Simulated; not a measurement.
# C2H6BClS: ladder of methods at one geometry in Python

A script is to give a ladder of methods at one geometry; the system is C2H6BClS. SMILES: CCSBCl.

Program: an electronic-structure code, driven from Python. The levels of theory stand in the script. These are calculated values, not measurements.

### 1 The structure

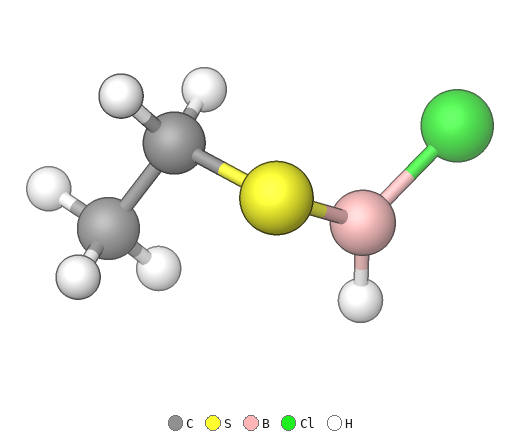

The starting structure, viewed from a chosen angle; carbon grey, sulfur yellow, boron pink, chlorine green, hydrogen white.

The script holds or builds the structure itself.

### 2 Script

The input, c2h6bcls_methods.py:

```python
"""One geometry of C2H6BClS, method by method."""

from pathlib import Path

import dft
from ase import Atoms
import numpy as np

atoms = Atoms(["C", "C", "S", "B", "Cl", "H", "H", "H", "H", "H", "H"], positions=[
    (0.3784, -0.8201, 1.1794),
    (0.5119, 0.594, 0.5298),
    (0.9705, 0.4454, -1.2379),
    (-0.6658, 0.1353, -1.8813),
    (-1.8076, 1.532, -2.3957),
    (0.0925, -0.6395, 2.2443),
    (1.2893, -1.3684, 1.0751),
    (-0.4664, -1.3034, 0.6735),
    (1.3312, 1.1485, 1.1099),
    (-0.4109, 1.1996, 0.659),
    (-1.1578, -0.9806, -1.9354),
])
c2h6bcls = dft.Crystal.molecule_from_ase(atoms)

calc = c2h6bcls.calculation().basis(gaussian="cc-pVDZ")

print("functional    E (Ha)        dipole (D)   HOMO (eV)  LUMO (eV)")
for name in ["hf", "blyp", "lc_wpbe", "r2scan0"]:
    rep = calc.functional(name).forces().orbitals().run(runs_dir="runs").report
    lines = Path(rep["orbitals_path"]).read_text().splitlines()
    field_of = lambda key: [line.split("=")[1].strip() for line in lines if line.startswith(key)]
    orbitals = [(27.211386 * float(e), s, float(n)) for e, s, n in zip(field_of("Ene="), field_of("Spin="), field_of("Occup="))]
    homo = max(e for e, _, n in orbitals if n > 0.5)
    lumo = min(e for e, _, n in orbitals if n < 0.5)
    dipole = 4.803205 * np.linalg.norm(rep["charge_distribution"]["dipole_moment_e_ang"])
    print(f"{name:10s} {rep['free_energy_ev'] / 27.211386246:14.6f} {dipole:9.3f} {homo:11.3f} {lumo:10.3f}")
```

### 3 What the engine is handed

The engine receives this input (first run):

```yaml
crystal:
  periodic: [false, false, false]
  atoms:
    - { symbol: C, position_ang: [0.3784, -0.8201, 1.1794] }
    - { symbol: C, position_ang: [0.5119, 0.594, 0.5298] }
    - { symbol: S, position_ang: [0.9705, 0.4454, -1.2379] }
    - { symbol: B, position_ang: [-0.6658, 0.1353, -1.8813] }
    - { symbol: Cl, position_ang: [-1.8076, 1.532, -2.3957] }
    - { symbol: H, position_ang: [0.0925, -0.6395, 2.2443] }
    - { symbol: H, position_ang: [1.2893, -1.3684, 1.0751] }
    - { symbol: H, position_ang: [-0.4664, -1.3034, 0.6735] }
    - { symbol: H, position_ang: [1.3312, 1.1485, 1.1099] }
    - { symbol: H, position_ang: [-0.4109, 1.1996, 0.659] }
    - { symbol: H, position_ang: [-1.1578, -0.9806, -1.9354] }
basis:
  gaussian:
    orbitals: cc-pVDZ
hamiltonian:
  xc: hf
output:
  orbitals: {}
  forces: true
```

### 4 Launch

Started as:

```console
$ python c2h6bcls_methods.py
```

The log of the run:

```text
functional    E (Ha)        dipole (D)   HOMO (eV)  LUMO (eV)
hf            -960.985638     2.493      -9.677      1.416
blyp          -963.017570     2.019      -5.395     -2.978
lc_wpbe       -962.786422     2.290      -9.558     -0.036
r2scan0       -962.965278     2.348      -7.051     -2.174
```

Run time: 23 s. Hardware: 1 thread of Arm Neoverse V1, shared host; peak memory 0.32 GiB.

### 5 What changed from run to run

The engine's inputs for the other runs:

Run 2, against run 1:

```diff
@@ -19 +19 @@
-  xc: hf
+  xc: blyp
```

Run 3, against run 1:

```diff
@@ -19 +19 @@
-  xc: hf
+  xc: lc_wpbe
```

Run 4, against run 1:

```diff
@@ -19 +19 @@
-  xc: hf
+  xc: r2scan0
```

### 6 The engine's runs

One row for each of the 4 runs:

```csv
run,functional,energy (eV),SCF cycles,CPU time (s)
1,hf,-26149.7514,12,2.6
2,blyp,-26205.0431,19,4.2
3,lc_wpbe,-26198.7532,18,5.3
4,r2scan0,-26203.6201,18,10
```

Totals under unlike functionals or potentials can't be compared directly.

The fields below are those of run 1.

### 7 Pictures from the orbitals

The fields below are evaluated on a grid from the run's orbitals.

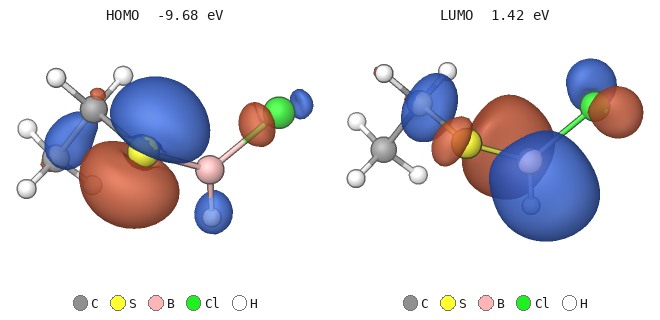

Frontier orbitals at Hartree-Fock/cc-pVDZ; each surface holds 70 % of the orbital's density, blue and red mark the sign.

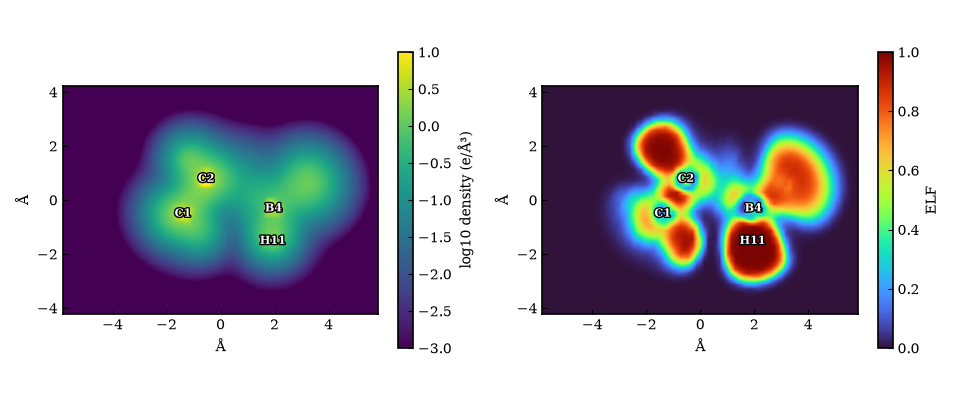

Density (left) and ELF (right) in a plane through or near 4 of the atoms.

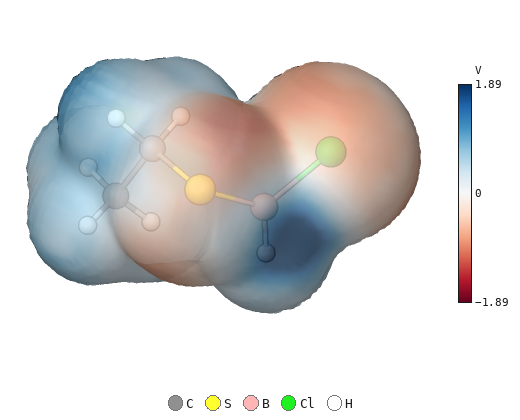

The potential that a unit positive charge feels on the 0.002 e/bohr³ surface, from -0.88 V near S3 to 1.89 V near B4.

### 8 Results

```
                                              quantity     value
                                         runs compared         4
HOMO-LUMO gap of the mean field (Hartree-Fock/cc-pVDZ)  11.09 eV
```

What this shows: All 4 runs converged (12 to 19 cycles). What to keep in mind:
- The geometry is a force-field or estimated start, not a minimum of this method, and the basis set is short of its limit. A lower total doesn't mark the better method: functionals have no common bound, and MP2 and coupled cluster aren't variational.
- Levels such as HOMO and LUMO are orbital energies: with these approximate functionals they aren't the ionisation energy and electron affinity, and their gap isn't the fundamental gap.
- For Al to Cl the sets with a tight d function, cc-pV(X+d)Z, are usual.
